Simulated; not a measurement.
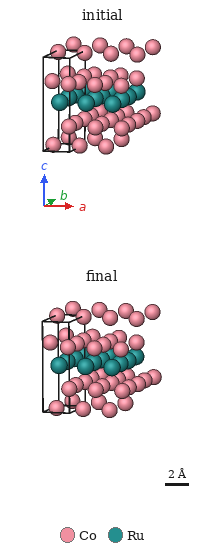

The structure of crystalline Co3Ru (a generated structure, set up in P1) (coarse preliminary run) before (top) and after (bottom) a relaxation, at one scale.

The picture is a spheres-only view of the cell of the calculation, repeated 3 × 2 × 1 with one cell outlined, seen slightly off an axis.

The calculation used an electronic-structure code, DFT PBE, scalar-relativistic, plane waves, PAW. Settings: plane-wave cutoff 420 eV; k-point mesh 8 × 4 × 4; occupations gaussian; smearing width 0.2 eV; collinear spin; cell and atoms relaxed; force threshold 0.025 eV/Å; at most 60 steps.

> Summarise the run.

The run was cut off at its time limit before the relaxation converged, so the last structure is only a point on the way. The energy falls by 1.259 eV per cell of the calculation in 2 geometry steps. The largest force component goes from 2.1 to 0.96 eV/Å. Pressure: 3.43 GPa at the start and 0.48 GPa at the end. The largest move relative to the cell is that of a Co atom, 0.39 Å in a general direction near [3 −1 −1]. By element the largest moves are Co 0.39 Å, Ru 0.18 Å. Cell: a 2.496 → 2.502 Å (+0.3 %), b 4.968 → 4.977 Å (+0.2 %), c 8.555 → 8.279 Å (−3.2 %), α 89.5° → 90.7°, β 89.5° → 90.3°, γ 90.8° → 90.3°. Volume −2.8 %. Some distances before and after: Co–Co 2.763 → 2.435 Å, Co–Ru 2.867 → 2.648 Å, Co–Ru 2.851 → 2.640 Å, Co–Ru 2.830 → 2.636 Å. Bond angles that change, for instance: Co–Co–Co 166.2° → 146.4°, Co–Co–Co 98.4° → 87.0°, Co–Co–Co 87.2° → 75.9°. The space group stays P1 (No. 1). Cost: 9.2 min on 1 thread of Intel(R) Xeon(R) 6975P-C (Granite Rapids), with other jobs on the host, peak memory 1.1 GiB.
